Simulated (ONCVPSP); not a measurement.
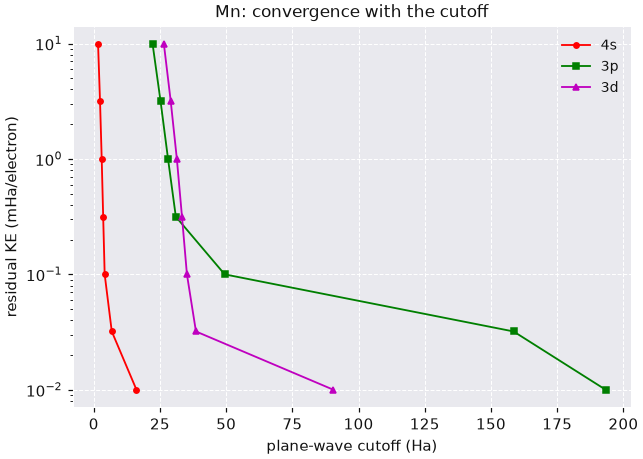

Residual kinetic energy of the pseudo-waves (the first of each channel, and further valence shells) beyond the plane-wave cutoff, as the generator prints it.

```json
{
 "Element": "Mn (Z = 25)",
 "Generator": "ONCVPSP 4.0.1",
 "Type": "optimised norm-conserving Vanderbilt (ONCV)",
 "Functional": "LDA (Perdew-Wang 92)",
 "Relativity": "scalar-relativistic",
 "Frozen core": "[Ne] 3s2",
 "Valence charge": "13",
 "Reference configuration": "3p6 3d6 4s1",
 "Partial waves": "4s: rc 2.75 bohr, ncon 3, nbas 7, qcut 2.9 1/bohr, 3 projectors, debl 0.7 Ha; 3p: rc 1.00 bohr, ncon 4, nbas 8, qcut 8.2 1/bohr, 2 projectors, debl 1.1 Ha; 3d: rc 1.60 bohr, ncon 3, nbas 8, qcut 8.7 1/bohr, 1 projector",
 "Local potential": "polynomial inside 0.90 bohr (lpopt 5, dvloc0 0 Ha)",
 "Core correction": "Teter function, fcfact 2.75, rcfact 1.6"
}
```

In the p channel the program set the typed energies aside and used -1.851, 0.250 Ha.

Read the cutoffs for an error of 1 mHa per electron.

3d: 31 Ha; 3p: 28 Ha; 4s: 3.0 Ha.

Which cutoffs does the potential need for its occupied states?

31 Ha for 1 mHa and 49 Ha for 0.1 mHa per electron. The first is set by 3d.

The potential isn't sound: its ghost test gives GHOST(-) flagged for s at -101.8 eV; no localised positive-energy state flagged.

Cost: the ONCVPSP run behind this took 4.2 s of wall time on one thread (processor not recorded).
